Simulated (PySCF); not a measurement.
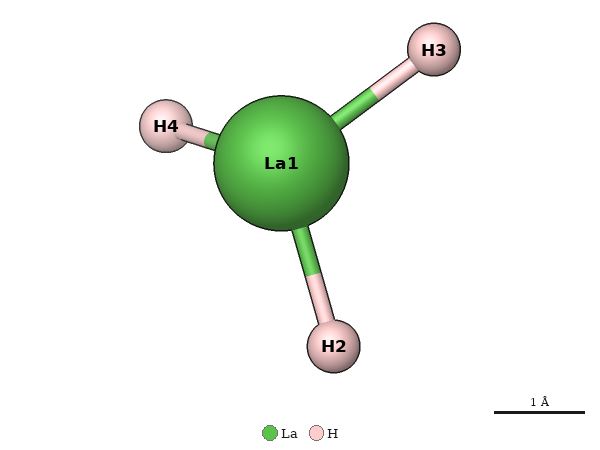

The atoms are numbered. Charge 0, singlet. The geometry was computed by an optimisation with PBE0/def2-TZVP with core potentials.

**What is the geometry at La1?**

La1 has 3 neighbours (H2 at 2.12, H3 at 2.12, H4 at 2.12 Å); the arrangement is trigonal pyramidal.

The search tried a few shapes and spins; others may lie lower.

Run time: the calculation behind this (4 atoms in its input) took 4.7 s on 4 threads (processor not recorded).
